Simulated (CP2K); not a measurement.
# C2H7ClPSi+ (SMILES [PH3+][SiH2]/C=C/Cl): GFN2-xTB

Aim: the energy change on altering one bond length of C2H7ClPSi+ at GFN2-xTB, from 2 runs. 

The calculation is run with CP2K 2026.2.

3 further runs of the same task are left out: 2 that didn't finish, 1 set aside as unsound or not needed.

## Step 1: The molecule

C2H7ClPSi+: 12 atoms, total charge +1, spin state singlet. As SMILES, `[PH3+][SiH2]/C=C/Cl`. The coordinates come from a GFN2-xTB relaxation. This is one conformer, not always the lowest.

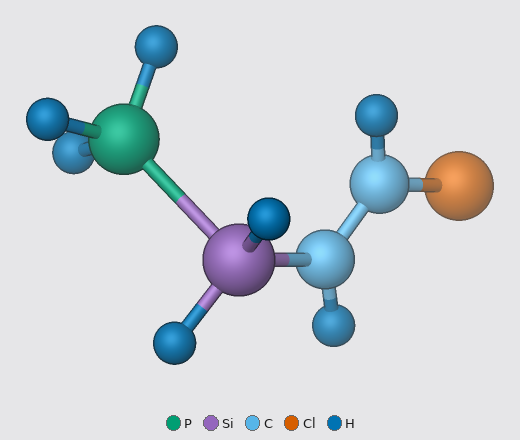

Viewed from a chosen angle; phosphorus teal, silicon purple, carbon blue, chlorine orange, hydrogen blue.

## Step 2: Energy and forces at GFN2-xTB

molecule.inp

```
&FORCE_EVAL
    METHOD QUICKSTEP
    &DFT
        CHARGE 1
        MULTIPLICITY 1
        &QS
            METHOD XTB
            EPS_DEFAULT 1.0E-10
            &XTB
                GFN_TYPE TBLITE
                &TBLITE
                    METHOD GFN2
                &END TBLITE
                CHECK_ATOMIC_CHARGES F
            &END XTB
        &END QS
        &POISSON
            PERIODIC NONE
            POISSON_SOLVER ANALYTIC
        &END POISSON
        &SCF
            SCF_GUESS ATOMIC
            EPS_SCF 1.0E-07
            MAX_SCF 150
            ADDED_MOS 2
            &DIAGONALIZATION
                ALGORITHM STANDARD
            &END DIAGONALIZATION
            &MIXING
                METHOD DIRECT_P_MIXING
                ALPHA 0.4
            &END MIXING
        &END SCF
        &PRINT
            &MOMENTS
                PERIODIC F
                REFERENCE COM
                MAX_MOMENT 1
            &END MOMENTS
            &MO ON
                ENERGIES T
                OCCUPATION_NUMBERS T
                NDIGITS 6
                &EACH
                    QS_SCF 0
                &END EACH
                ADD_LAST NUMERIC
            &END MO
            &HIRSHFELD OFF
            &END HIRSHFELD
        &END PRINT
    &END DFT
    &SUBSYS
        &CELL
            ABC [angstrom] 14.1 14.3 15.3
            PERIODIC NONE
        &END CELL
        &COORD
            P     -1.264290     1.116760     0.879300
            Si     0.868650     0.028830     0.960570
            C      0.780940    -1.181420    -0.457610
            C      0.650670    -0.831390    -1.743940
            Cl     0.606460    -1.950950    -3.018230
            H     -1.567310     2.096850     1.801200
            H     -1.614680     1.782880    -0.274260
            H     -2.384280     0.328190     1.022040
            H      0.766690    -0.571160     2.287510
            H      1.711650     1.216990     0.834800
            H      0.883060    -2.235570    -0.230190
            H      0.562430     0.200000    -2.061180
        &END COORD
        &TOPOLOGY
            &CENTER_COORDINATES
            &END CENTER_COORDINATES
        &END TOPOLOGY
    &END SUBSYS
    &PRINT
        &FORCES ON
        &END FORCES
    &END PRINT
&END FORCE_EVAL
&GLOBAL
    PROJECT molecule
    RUN_TYPE ENERGY_FORCE
    PRINT_LEVEL MEDIUM
&END GLOBAL
```

Command:

```sh
$ OMP_NUM_THREADS=1 cp2k.psmp -i molecule.inp > molecule.out 2>&1
```

Log:

```text
CP2K| version string:                                       CP2K version 2026.2
[...]
 GLOBAL| Method name                                                        CP2K
[...]
 GLOBAL| Run type                                                   ENERGY_FORCE
[...]
                             - Atoms:                                         12
[...]
                             - Spherical basis functions:                     42
[...]
 Number of electrons:                                                         30
[...]
  *** SCF run converged in    27 steps ***
[...]
  Fermi energy:                                                -0.46182832815524
[...]
 TB_DIPOLE| Moment [Debye]         -1.57748815       4.66619459       6.52179609
 TB_DIPOLE| Derivative [a.u.]       0.00000000       0.00000000       0.00000000
[...]
 ENERGY| Total FORCE_EVAL ( QS ) energy [hartree]            -16.182448971395573
 FORCES| Atomic forces [hartree/bohr]
 FORCES|   Atom     x               y               z               |f|
 FORCES|      1  3.81216338E-04 -1.74395991E-05  1.65590137E-04   4.15992944E-04
 FORCES|      2 -1.00718075E-04 -5.55541170E-05 -4.74707637E-04   4.88444195E-04
 FORCES|      3 -1.07809424E-05  2.80154892E-04  2.47396509E-05   2.81451670E-04
 FORCES|      4 -3.57231183E-05  6.09076122E-05  1.91629222E-04   2.04224478E-04
 FORCES|      5  2.11435913E-06 -9.93204628E-05 -1.07255570E-04   1.46194330E-04
 FORCES|      6 -8.93407182E-05 -6.97835566E-05 -1.23381073E-04   1.67554164E-04
 FORCES|      7 -3.27608422E-05  1.00236807E-04 -5.27835526E-05   1.17927070E-04
 FORCES|      8 -1.59220919E-04 -9.63027005E-05  4.89144307E-05   1.92400968E-04
 FORCES|      9 -1.84288444E-05 -1.01992627E-04  3.01659741E-04   3.18968208E-04
 FORCES|     10  6.09412738E-05  1.08062472E-04  2.43151225E-05   1.26422157E-04
 FORCES|     11 -4.27577586E-05 -1.31244397E-04  5.19335003E-05   1.47480189E-04
 FORCES|     12  4.54592472E-05  2.22756757E-05 -5.06539719E-05   7.16140611E-05
 FORCES| Sum    -8.50150029E-17  1.61386882E-16 -3.41706643E-16
[...]
```

It took 0.24 s on 1 thread of Arm Neoverse V2, shared host.

## Step 3: The distorted shape, same level

gas.inp

```
&FORCE_EVAL
    METHOD QS
    &DFT
        CHARGE 1
        &QS
            METHOD XTB
            EPS_DEFAULT 1.0E-10
            &XTB
                GFN_TYPE TBLITE
                &TBLITE
                    METHOD GFN2
                &END
                CHECK_ATOMIC_CHARGES F
            &END
        &END
        &POISSON
            PERIODIC NONE
            POISSON_SOLVER ANALYTIC
        &END
        &SCF
            SCF_GUESS ATOMIC
            EPS_SCF 1.0E-07
            MAX_SCF 150
            ADDED_MOS 2
            &DIAGONALIZATION
                ALGORITHM STANDARD
            &END
            &MIXING
                METHOD DIRECT_P_MIXING
                ALPHA 0.4
            &END
        &END
        &PRINT
            &MOMENTS
                PERIODIC F
                REFERENCE COM
                MAX_MOMENT 1
            &END
            &MO ON
                ENERGIES T
                OCCUPATION_NUMBERS T
                NDIGITS 6
                &EACH
                    QS_SCF 0
                &END
                ADD_LAST NUMERIC
            &END
            &HIRSHFELD OFF
            &END
        &END
    &END
    &SUBSYS
        &CELL
            ABC 14.1 14.3 15.3
            PERIODIC NONE
        &END
        &COORD
            P     -1.233407     0.755789     0.990329
            Si     0.899533    -0.332141     1.071599
            C      0.811823    -1.542391    -0.346581
            C      0.681553    -1.192361    -1.632911
            Cl     0.637343    -2.311921    -2.907201
            H     -1.536427     1.735879     1.912229
            H     -1.583797     1.421909    -0.163231
            H     -2.353397    -0.032781     1.133069
            H      0.797573    -0.932131     2.398539
            H      1.742533     0.856019     0.945829
            H      0.913943    -2.596541    -0.119161
            H      0.562430     0.200000    -2.061180
        &END
        &TOPOLOGY
            &CENTER_COORDINATES
            &END
        &END
    &END
    &PRINT
        &FORCES ON
        &END
    &END
&END

&GLOBAL
    PROJECT gas
    RUN_TYPE ENERGY_FORCE
    PRINT_LEVEL MEDIUM
&END
```

Command:

```sh
$ OMP_NUM_THREADS=1 cp2k.psmp -i gas.inp > gas.out 2>&1
```

Log:

```text
CP2K| version string:                                       CP2K version 2026.2
[...]
 GLOBAL| Method name                                                        CP2K
[...]
 GLOBAL| Run type                                                   ENERGY_FORCE
[...]
                             - Atoms:                                         12
[...]
                             - Spherical basis functions:                     42
[...]
 Number of electrons:                                                         30
[...]
  *** SCF run converged in    27 steps ***
[...]
  Fermi energy:                                                -0.46021380928688
[...]
 TB_DIPOLE| Moment [Debye]         -1.52822446       4.35489022       6.52909170
 TB_DIPOLE| Derivative [a.u.]       0.00000000       0.00000000       0.00000000
[...]
 ENERGY| Total FORCE_EVAL ( QS ) energy [hartree]            -16.141853148250718
 FORCES| Atomic forces [hartree/bohr]
 FORCES|   Atom     x               y               z               |f|
 FORCES|      1  9.40796681E-04 -8.81134063E-05 -7.35857091E-04   1.19764270E-03
 FORCES|      2 -3.15452131E-04  8.23365817E-04 -1.23324061E-03   1.51602234E-03
 FORCES|      3 -1.20747802E-03  9.93295853E-03 -5.89503733E-03   1.16134893E-02
 FORCES|      4 -5.13654095E-03  5.42755780E-02 -2.15826713E-02   5.86347518E-02
 FORCES|      5 -1.26468486E-04  9.91710974E-03  4.96266783E-03   1.10902269E-02
 FORCES|      6 -1.77210915E-04 -8.97076430E-05 -4.71641556E-05   2.04146093E-04
 FORCES|      7  8.87303482E-05 -1.12051135E-04  1.97913801E-04   2.44127844E-04
 FORCES|      8 -1.99512143E-04 -4.27229122E-05  1.22805320E-04   2.38141742E-04
 FORCES|      9  6.82045901E-06 -1.98827159E-04  7.00359109E-04   7.28067057E-04
 FORCES|     10 -2.84245217E-05 -1.72924619E-04  1.15454207E-04   2.09858407E-04
 FORCES|     11 -5.62577011E-05 -4.15420494E-04 -1.34079561E-03   1.40480318E-03
 FORCES|     12  6.21099738E-03 -7.38292448E-02  2.47355658E-02   7.81100639E-02
 FORCES| Sum    -1.45716772E-16 -5.55111512E-17  1.97758476E-16
[...]
```

Run time: 0.24 s. Hardware: 1 thread of Arm Neoverse V2, shared host.

## Step 4: What came out

At GFN2-xTB:

```
                                                          quantity         value
                                         first shape: total energy  -16.18245 Eh
                                          first shape: HOMO energy     -14.88 eV
                                          first shape: LUMO energy     -11.67 eV
                                        first shape: HOMO–LUMO gap       3.21 eV
                             first shape: largest force on an atom    0.025 eV/Å
                                     distorted shape: total energy  -16.14185 Eh
                                      distorted shape: HOMO energy     -14.90 eV
                                      distorted shape: LUMO energy     -11.63 eV
                                    distorted shape: HOMO–LUMO gap       3.28 eV
                         distorted shape: largest force on an atom    4.017 eV/Å
energy change with the C4–H12 bond stretched from 1.083 to 1.462 Å      1.105 eV
```

**Reading.** With the C4–H12 bond stretched from 1.083 to 1.462 Å the energy rises by 1.10 eV (25 kcal/mol).
